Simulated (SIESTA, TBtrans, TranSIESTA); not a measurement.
# Green-function transport: 2 layers of Pd in Cu(111), on the host's in-plane sites (relaxed at zero bias, lead layers held), part 3 of 3

A study of how the conductance of 2 layers of Pd in Cu(111), on the host's in-plane sites (relaxed at zero bias, lead layers held) changes with the level of theory. The current runs along the third cell vector; the first and last atoms are layers of the leads.

SIESTA 5.4.2, TranSIESTA 5.4.2 and TBtrans 5.4.2; PBE, numerical atomic orbitals (DZP), PseudoDojo norm-conserving files converted to PSML; other levels are named step by step (the session's first sound run).

So far, transmission at the Fermi level: step 6 (transmission at zero bias) 0.435. Also open channels of the lead: step 6 0.802.

In doubt: a PseudoDojo file used here is known to give poor structures and forces (steps 7, 8, 11, 12), which bears on pressures, cells, forces and phonons.

## Step 7: Self-consistent junction, 0 V, case basis SZP, periodic cell

This step: PBE, numerical atomic orbitals (SZP), PseudoDojo norm-conserving files converted to PSML; periodic run of the junction (SIESTA 5.4.2).

Changed here: basis SZP, periodic cell. A smaller basis is cheaper as a rule and a larger one more complete; the conductance shows what that is worth. The electrode was run again at this level first.

The input, DEV.fdf:

```
SystemLabel DEV
NumberOfAtoms 15
NumberOfSpecies 2
%block ChemicalSpeciesLabel
  1 29 Cu
  2 46 Pd
%endblock ChemicalSpeciesLabel
LatticeConstant 1.0 Ang
%block LatticeVectors
  2.573869 0.000000 0.000000
  1.286934 2.229036 0.000000
  0.000000 0.000000 32.650559
%endblock LatticeVectors
AtomicCoordinatesFormat Ang
%block AtomicCoordinatesAndAtomicSpecies
  0.000000 0.000000 1.050777 1
  1.286934 0.743012 3.152332 1
  2.573869 1.486024 5.253887 1
  -0.000008 -0.000004 7.424929 1
  1.286907 0.742996 9.606422 1
  2.573755 1.485959 11.785334 1
  0.000055 0.000033 14.007127 2
  1.286930 0.743010 16.539684 2
  2.573892 1.486037 18.757676 1
  0.000071 0.000041 20.932610 1
  1.286935 0.743011 23.103685 1
  2.573860 1.486019 25.248859 1
  0.000000 0.000000 27.396672 1
  1.286934 0.743012 29.498227 1
  2.573869 1.486024 31.599782 1
%endblock AtomicCoordinatesAndAtomicSpecies
XC.Functional GGA
XC.Authors PBE
PAO.BasisSize SZP
PAO.EnergyShift 0.01 Ry
PAO.SplitNorm 0.15
Mesh.Cutoff 300 Ry
ElectronicTemperature 300 K
Spin non-polarized
MaxSCFIterations 200
SCF.MustConverge true
SCF.DM.Tolerance 0.0001
SCF.H.Tolerance 0.001 eV
SCF.Mixer.Method Pulay
SCF.Mixer.Weight 0.05
SCF.Mixer.History 10
WriteMullikenPop 1
%block kgrid.MonkhorstPack
  10 0 0 0.0
  0 10 0 0.0
  0 0 2 0.0
%endblock kgrid.MonkhorstPack
%block TS.Elecs
  Left
  Right
%endblock TS.Elecs
%block TS.Elec.Left
  HS ELEC.TSHS
  DM-init bulk
  chemical-potential Left
  semi-inf-direction -A3
  electrode-position 1
  bulk true
  Eta 0.0001 eV
  Out-of-core true
  tbt.Out-of-core false
%endblock TS.Elec.Left
%block TS.Elec.Right
  HS ELEC.TSHS
  DM-init bulk
  chemical-potential Right
  semi-inf-direction +A3
  electrode-position end -1
  bulk true
  Eta 0.0001 eV
  Out-of-core true
  tbt.Out-of-core false
%endblock TS.Elec.Right
%block TS.ChemPots
  Left
  Right
%endblock TS.ChemPots
%block TS.ChemPot.Left
  mu V/2
  contour.eq
    begin
      C-Left
      T-Left
    end
%endblock TS.ChemPot.Left
%block TS.Contour.C-Left
  part circle
  from -130.0 eV + V/2 to -10 kT + V/2
  points 40
  method g-legendre
%endblock TS.Contour.C-Left
%block TS.Contour.T-Left
  part tail
  from prev to inf
  points 10
  method g-fermi
%endblock TS.Contour.T-Left
%block TS.ChemPot.Right
  mu -V/2
  contour.eq
    begin
      C-Right
      T-Right
    end
%endblock TS.ChemPot.Right
%block TS.Contour.C-Right
  part circle
  from -130.0 eV - V/2 to -10 kT - V/2
  points 40
  method g-legendre
%endblock TS.Contour.C-Right
%block TS.Contour.T-Right
  part tail
  from prev to inf
  points 10
  method g-fermi
%endblock TS.Contour.T-Right
TS.Elecs.Neglect.Principal true
TS.Contours.Eq.Pole 2.5 eV
%block TS.Contours.nEq
  neq
%endblock TS.Contours.nEq
%block TS.Contour.nEq.neq
  part line
  from -|V|/2 - 5 kT to |V|/2 + 5 kT
  delta 0.02 eV
  method mid-rule
%endblock TS.Contour.nEq.neq
Diag.ParallelOverK true
SaveElectrostaticPotential true
DM.UseSaveDM true
SolutionMethod diagon
TS.HS.Save true
```

Command:

```bash
> OMP_NUM_THREADS=1 mpirun -n 4 siesta DEV.fdf > szp.scf0.out
```

What it wrote:

```text
[...]
initatomlists: Number of atoms, orbitals, and projectors:     15   195   270
siesta: k-grid: Number of k-points = 116
Attempting to read DM from file... Failed...
InitMesh: MESH = 24 x 24 x 360 = 207360
[...]
iscf     Eharris(eV)        E_KS(eV)     FreeEng(eV)     dDmax    Ef(eV) dHmax(eV)
[...]
scf:   37   -74424.972900   -74424.972902   -74424.989789  0.000062 -1.859547  0.008980
   scf:   38   -74424.972895   -74424.972899   -74424.989790  0.000081 -1.859560  0.003809
   scf:   39   -74424.972896   -74424.972897   -74424.989790  0.000040 -1.859609  0.002671
   scf:   40   -74424.972895   -74424.972896   -74424.989790  0.000022 -1.859634  0.000749
[...]
SCF Convergence by DM+H criterion
max |DM_out - DM_in|         :     0.0000223552
max |H_out - H_in|      (eV) :     0.0007488302
SCF cycle converged after 40 iterations
siesta:         Total =  -74424.972896
siesta:         Fermi =      -1.859634
Job completed
```

Elapsed: 68 s, on 4 MPI ranks of Arm Neoverse V1, shared host; peak memory 0.8 GiB.

Counted from each run's Fermi level, the end layer's on-site energies lie 0.043 eV from those of the bulk electrode, a small step on average.

## Step 8: Transmission at zero bias

This step: PBE, numerical atomic orbitals (SZP), PseudoDojo norm-conserving files converted to PSML; Hamiltonian of the periodic cell between leads' self-energies (TBtrans 5.4.2).

The input, TBT.fdf:

```
TS.Voltage 0 eV
TBT.HS DEV.TSHS
%block TBT.k
  20 0 0 0.0
  0 20 0 0.0
  0 0 1 0.0
%endblock TBT.k
%block TBT.Contour.line
  from -0.62 eV to 0.62 eV
  delta 0.04 eV
  method mid-rule
%endblock TBT.Contour.line
TBT.T.Bulk true
TBT.DOS.Gf true
TBT.T.Eig 0
TBT.Elecs.Eta 0.0001 eV
%include DEV.fdf
```

Command:

```bash
> OMP_NUM_THREADS=1 mpirun -n 4 tbtrans TBT.fdf > szp.tbt0.out
```

What it wrote:

```text
[set-up: chosen lines alone; mixer, timer, moment and ruler lines and repeats of a warning are left out throughout]
                           *  WELCOME TO TBtrans  *
reinit: Reading from file TBT.fdf
reinit: System Label: DEV
tbt: Number of transport k-points = 202
tbt: Electronic temperature (reference)             =  300.0000 K
tbt: No applied bias
tbt:           >> Electrodes <<
tbt: >> Left
tbt:   Chemical shift                               =    0.000000 eV
tbt:   Electronic temperature                       =  300.000000 K
[...]
tbt:   Electronic temperature                       =  300.000000 K
tbt:   Electrode self-energy imaginary Eta          =  0.1000E-03 eV
ts:              >> TBtrans contour <<
 Left principal cell is perfect!
 Right principal cell is perfect!
Region (9): [A]-device
  [ 4 -- 12 ]
  [ 1 -- 3 ]
  [ 4 -- 6 ]
  [ 13 -- 15 ]
  [ 10 -- 12 ]
Region (3): [TRI] device region
tbt: [memory] sum of electrode and sparse: 3.216 MB
tbt: Estimated file size of DEV.TBT.nc: 4.741 MB
[...]
Currents (ensure entire Fermi function window):
Left -> Right, V [V] / I [A]:  0.00000     V /  0.00000     A
Left -> Right, V [V] / P [W]:  0.00000     V /  0.00000     W
```

Wall time 19 s (4 MPI ranks); peak memory 0.19 GiB.

One spin. The transmission by energy, zero at the Fermi level:

```csv
energy (eV),transmission
-0.600,0.426
-0.520,0.467
-0.480,0.478
-0.440,0.464
-0.400,0.448
-0.320,0.431
-0.240,0.376
-0.160,0.338
-0.120,0.322
-0.040,0.352
0.000,0.344
0.040,0.332
0.120,0.315
0.160,0.308
0.240,0.299
0.320,0.298
0.400,0.296
0.440,0.294
0.520,0.291
0.600,0.289
```

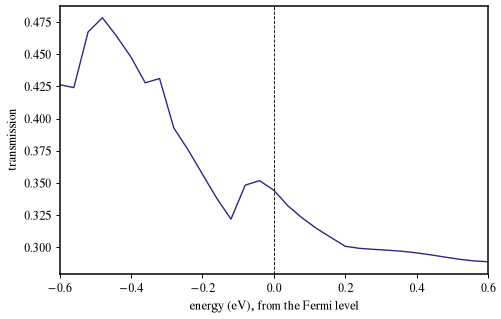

Transmission, plotted against energy.

The conductance is 0.341 G0, 21 % under that of the case periodic cell. The layers next to the electrodes carry up to 4.8 times the density of states of their neighbours, as a mean over the energy window, which a clean join to the bulk electrodes would not give, so these densities of states aren't the junction's own. In two junctions of this kind that were run again with their own Hamiltonian in the electrode layers, the excess vanished and the conductance moved by 4 and 5 % (one of them with a smaller broadening too); single k-points can move more. Per area that is a resistance of 0.00217 Ω µm², or 1.25 fΩ m² once the contact resistance of the lead's 0.8022 channels (thermal mean) is taken off.

## Step 9: The junction at zero bias, case functional LDA, periodic cell

This step: LDA, numerical atomic orbitals (DZP), PseudoDojo norm-conserving files converted to PSML; periodic run of the junction (SIESTA 5.4.2).

Changed here: functional LDA, periodic cell. The functional moves the levels of the channel against the Fermi level. The electrode was run again at this level first.

Edit DEV.fdf of step 7 so:

```diff
@@ -31,5 +31,5 @@
 %endblock AtomicCoordinatesAndAtomicSpecies
-XC.Functional GGA
-XC.Authors PBE
-PAO.BasisSize SZP
+XC.Functional LDA
+XC.Authors PW92
+PAO.BasisSize DZP
 PAO.EnergyShift 0.01 Ry
```

Command:

```bash
> OMP_NUM_THREADS=1 mpirun -n 4 siesta DEV.fdf > lda.scf0.out
```

What it wrote:

```text
[...]
initatomlists: Number of atoms, orbitals, and projectors:     15   285   270
siesta: k-grid: Number of k-points = 116
Attempting to read DM from file... Failed...
InitMesh: MESH = 24 x 24 x 360 = 207360
[...]
iscf     Eharris(eV)        E_KS(eV)     FreeEng(eV)     dDmax    Ef(eV) dHmax(eV)
[...]
scf:   37   -74347.299833   -74347.299834   -74347.317502  0.000101 -2.093230  0.007494
   scf:   38   -74347.299827   -74347.299831   -74347.317503  0.000185 -2.093661  0.001202
   scf:   39   -74347.299832   -74347.299832   -74347.317503  0.000047 -2.093773  0.001367
   scf:   40   -74347.299831   -74347.299831   -74347.317503  0.000012 -2.093797  0.000686
[...]
SCF Convergence by DM+H criterion
max |DM_out - DM_in|         :     0.0000119968
max |H_out - H_in|      (eV) :     0.0006864058
SCF cycle converged after 40 iterations
siesta:         Total =  -74347.299831
siesta:         Fermi =      -2.093797
Job completed
```

The job ended after 2.4 min (4 MPI ranks; peak memory 0.88 GiB).

Counted from each run's Fermi level, the end layer's on-site energies lie 0.040 eV from those of the bulk electrode, a small step on average.

## Step 10: Transmission at zero bias

This step: LDA, numerical atomic orbitals (DZP), PseudoDojo norm-conserving files converted to PSML; Hamiltonian of the periodic cell between leads' self-energies (TBtrans 5.4.2).

TBT.fdf is that of step 8.

Command:

```bash
> OMP_NUM_THREADS=1 mpirun -n 4 tbtrans TBT.fdf > lda.tbt0.out
```

What it wrote:

```text
[set-up: chosen lines alone; mixer, timer, moment and ruler lines and repeats of a warning are left out throughout]
                           *  WELCOME TO TBtrans  *
reinit: Reading from file TBT.fdf
reinit: System Label: DEV
tbt: Number of transport k-points = 202
tbt: Electronic temperature (reference)             =  300.0000 K
tbt: No applied bias
tbt:           >> Electrodes <<
tbt: >> Left
tbt:   Chemical shift                               =    0.000000 eV
tbt:   Electronic temperature                       =  300.000000 K
[...]
tbt:   Electronic temperature                       =  300.000000 K
tbt:   Electrode self-energy imaginary Eta          =  0.1000E-03 eV
ts:              >> TBtrans contour <<
 Left principal cell is perfect!
 Right principal cell is perfect!
Region (9): [A]-device
  [ 4 -- 12 ]
  [ 1 -- 3 ]
  [ 4 -- 6 ]
  [ 13 -- 15 ]
  [ 10 -- 12 ]
Region (4): [TRI] device region
tbt: [memory] sum of electrode and sparse: 5.072 MB
tbt: Estimated file size of DEV.TBT.nc: 6.891 MB
[...]
Currents (ensure entire Fermi function window):
Left -> Right, V [V] / I [A]:  0.00000     V /  0.00000     A
Left -> Right, V [V] / P [W]:  0.00000     V /  0.00000     W
```

Wall time 43 s (4 MPI ranks); peak memory 0.2 GiB.

One spin. Transmission against energy, zero at the Fermi level:

```csv
energy (eV),transmission
-0.600,0.453
-0.480,0.494
-0.320,0.453
-0.200,0.406
-0.080,0.440
0.000,0.424
0.080,0.434
0.200,0.417
0.320,0.388
0.480,0.374
0.600,0.363
```

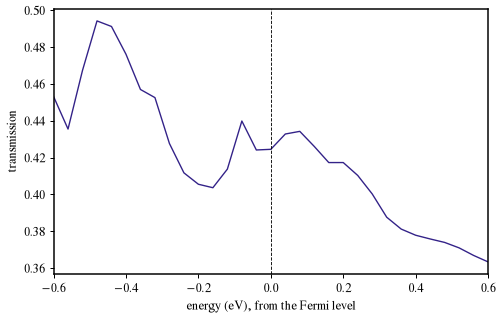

Transmission, plotted against energy.

The conductance is 0.428 G0, 1.3 % under that of the case periodic cell. The layers next to the electrodes carry up to 6.7 times the density of states of their neighbours, as a mean over the energy window, which a clean join to the bulk electrodes would not give, so these densities of states aren't the junction's own. In two junctions of this kind that were run again with their own Hamiltonian in the electrode layers, the excess vanished and the conductance moved by 4 and 5 % (one of them with a smaller broadening too); single k-points can move more. Per area that is a resistance of 0.00173 Ω µm², or 0.804 fΩ m² once the contact resistance of the lead's 0.7988 channels (thermal mean) is taken off.

## Step 11: Self-consistent junction, 0 V

This step: PBE, numerical atomic orbitals (DZP), PseudoDojo norm-conserving files converted to PSML; periodic run of the junction (SIESTA 5.4.2).

 The transverse mesh named in this case acts in the transmission step alone.

Edit DEV.fdf of step 9 so:

```diff
@@ -31,4 +31,4 @@
 %endblock AtomicCoordinatesAndAtomicSpecies
-XC.Functional LDA
-XC.Authors PW92
+XC.Functional GGA
+XC.Authors PBE
 PAO.BasisSize DZP
```

Command:

```bash
> OMP_NUM_THREADS=1 mpirun -n 4 siesta DEV.fdf > dense.scf0.out
```

What it wrote:

```text
[...]
initatomlists: Number of atoms, orbitals, and projectors:     15   285   270
siesta: k-grid: Number of k-points = 116
Attempting to read DM from file... Failed...
InitMesh: MESH = 24 x 24 x 360 = 207360
[...]
iscf     Eharris(eV)        E_KS(eV)     FreeEng(eV)     dDmax    Ef(eV) dHmax(eV)
[...]
scf:   33   -74429.742641   -74429.742641   -74429.759696  0.000080 -1.705961  0.005552
   scf:   34   -74429.742641   -74429.742641   -74429.759696  0.000029 -1.706004  0.004131
   scf:   35   -74429.742638   -74429.742639   -74429.759696  0.000036 -1.706005  0.001118
   scf:   36   -74429.742639   -74429.742639   -74429.759696  0.000048 -1.705947  0.000516
[...]
SCF Convergence by DM+H criterion
max |DM_out - DM_in|         :     0.0000481883
max |H_out - H_in|      (eV) :     0.0005158541
SCF cycle converged after 36 iterations
siesta:         Total =  -74429.742639
siesta:         Fermi =      -1.705947
Job completed
```

The job ended after 2.2 min (4 MPI ranks; peak memory 0.88 GiB).

Counted from each run's Fermi level, the end layer's on-site energies lie 0.038 eV from those of the bulk electrode, a small step on average.

## Step 12: T(E) at 0 V

This step: PBE, numerical atomic orbitals (DZP), PseudoDojo norm-conserving files converted to PSML; Hamiltonian of the periodic cell between leads' self-energies (TBtrans 5.4.2).

Edit TBT.fdf of step 10 so:

```diff
@@ -3,4 +3,4 @@
 %block TBT.k
-  20 0 0 0.0
-  0 20 0 0.0
+  40 0 0 0.0
+  0 40 0 0.0
   0 0 1 0.0
```

Command:

```bash
> OMP_NUM_THREADS=1 mpirun -n 4 tbtrans TBT.fdf > dense.tbt0.out
```

What it wrote:

```text
[set-up: chosen lines alone; mixer, timer, moment and ruler lines and repeats of a warning are left out throughout]
                           *  WELCOME TO TBtrans  *
reinit: Reading from file TBT.fdf
reinit: System Label: DEV
tbt: Number of transport k-points = 802
tbt: Electronic temperature (reference)             =  300.0000 K
tbt: No applied bias
tbt:           >> Electrodes <<
tbt: >> Left
tbt:   Chemical shift                               =    0.000000 eV
tbt:   Electronic temperature                       =  300.000000 K
[...]
tbt:   Electronic temperature                       =  300.000000 K
tbt:   Electrode self-energy imaginary Eta          =  0.1000E-03 eV
ts:              >> TBtrans contour <<
 Left principal cell is perfect!
 Right principal cell is perfect!
Region (9): [A]-device
  [ 4 -- 12 ]
  [ 1 -- 3 ]
  [ 4 -- 6 ]
  [ 13 -- 15 ]
  [ 10 -- 12 ]
Region (4): [TRI] device region
tbt: [memory] sum of electrode and sparse: 5.036 MB
tbt: Estimated file size of DEV.TBT.nc: 27.344 MB
[...]
Currents (ensure entire Fermi function window):
Left -> Right, V [V] / I [A]:  0.00000     V /  0.00000     A
Left -> Right, V [V] / P [W]:  0.00000     V /  0.00000     W
```

Elapsed: 3 min, on 4 MPI ranks; peak memory 0.26 GiB.

One spin. The transmission by energy, zero at the Fermi level:

```csv
energy (eV),transmission
-0.600,0.486
-0.520,0.498
-0.480,0.523
-0.400,0.511
-0.320,0.504
-0.240,0.460
-0.120,0.430
-0.040,0.425
0.000,0.416
0.040,0.409
0.120,0.389
0.240,0.378
0.320,0.378
0.400,0.379
0.520,0.390
0.600,0.397
```

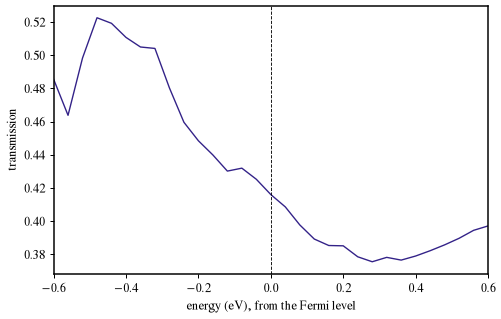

Transmission, plotted against energy.

The conductance is 0.416 G0, 4.1 % under that of the case periodic cell. The layers next to the electrodes carry up to 6.9 times the density of states of their neighbours, as a mean over the energy window, which a clean join to the bulk electrodes would not give, so these densities of states aren't the junction's own. In two junctions of this kind that were run again with their own Hamiltonian in the electrode layers, the excess vanished and the conductance moved by 4 and 5 % (one of them with a smaller broadening too); single k-points can move more. Per area that is a resistance of 0.00178 Ω µm², or 0.839 fΩ m² once the contact resistance of the lead's 0.7864 channels (thermal mean) is taken off.

## Step 13: The ladder of levels

This step: transmission of one junction over levels of basis, functional and code, with cost (SIESTA post-processed).

The levels are set side by side. They share one geometry, unless a row names other leads, so they differ by the settings that each row names.

Times from shared hosts; unsound rungs are left out. Ladder, by row:

```csv
level,program,"T at E_F, sum over listed spins",conductance (G0),r.m.s. of T(E) from the first row,"core-minutes, all zero-bias steps"
periodic cell,TBtrans,0.4349,0.4335,0,12.91
"basis SZP, periodic cell",TBtrans,0.3443,0.3408,0.08311,6.4
"functional LDA, periodic cell",TBtrans,0.4245,0.4278,0.02117,13.37
"periodic cell, transverse k mesh 40×40",TBtrans,0.416,0.4159,0.02356,21.74
```

1e-10 stands for smaller values and for energies where a level's lead has no channel. Transmission against energy, zero at the Fermi level:

```csv
energy (eV),periodic cell,"basis SZP, periodic cell","functional LDA, periodic cell","periodic cell, transverse k mesh …"
-0.600,0.489,0.426,0.453,0.486
-0.520,0.514,0.467,0.467,0.498
-0.480,0.530,0.478,0.494,0.523
-0.400,0.504,0.448,0.476,0.511
-0.320,0.496,0.431,0.453,0.504
-0.200,0.419,0.357,0.406,0.448
-0.120,0.398,0.322,0.414,0.430
-0.080,0.418,0.348,0.440,0.432
0.000,0.435,0.344,0.424,0.416
0.080,0.446,0.323,0.434,0.398
0.120,0.437,0.315,0.426,0.389
0.200,0.415,0.301,0.417,0.385
0.320,0.390,0.298,0.388,0.378
0.400,0.382,0.296,0.378,0.379
0.480,0.377,0.292,0.374,0.386
0.600,0.368,0.289,0.363,0.397
```

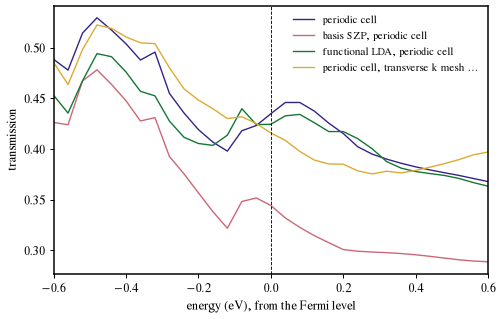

Transmission against energy.

## Step 14: Summary of results

* conductance, periodic cell: 0.434 G₀
* conductance, basis SZP, periodic cell: 0.341 G₀
* conductance, functional LDA, periodic cell: 0.428 G₀
* conductance, periodic cell, transverse k mesh 40×40: 0.416 G₀
* largest force component left on a free atom in the relaxation shown, at its settings: 0.0765 eV/Å

**Reading.** The conductance is 0.434 G0 by periodic cell and spans 0.341 (basis SZP, periodic cell) to 0.434 G0 (periodic cell) over the 4 levels of the ladder counted here; side tests aren't counted. So the choice matters moderately. In the case periodic cell the junction passes 54 % of what the lead's channels allow. Among rungs that give a conductance the cost spans 6.4 to 22 core-minutes on shared hosts, where costs within about 30 % count as alike and the number of cycles enters too; among the ladder's rungs the cheapest within 10 % of the conductance by periodic cell is periodic cell or functional LDA, periodic cell, a match at the Fermi level that need not hold over the whole curve. T(E) is not on one transverse mesh throughout (20×20 and 40×40), so differences between cases hold the meshes' errors too. The join to the bulk electrodes is poor in 4 of the transmission runs shown, as the density of states beside them shows, so differences of a few per cent between cases aren't significant. The film keeps the host's in-plane lattice and layer stacking, a strained phase that need not be stable. Of the session's 16 records, 4 are not shown: repeated electrode runs and relaxations, cycles of the same form as earlier ones, some side tests of settings, or summaries that rest on unsound runs.

[Logs are printed without paths, hosts, clocks, repeated set-up lines and the standing remarks that a program may print on its own settings, such as how far it seeks lower states.]

[Hosts, paths, dates, database ids (printed as entryN), source tags and the programs' standing remarks are cut or masked in the printed files.]

[The hand estimate by Mott's formula is printed only where it lies within 25 % of the full integral.]
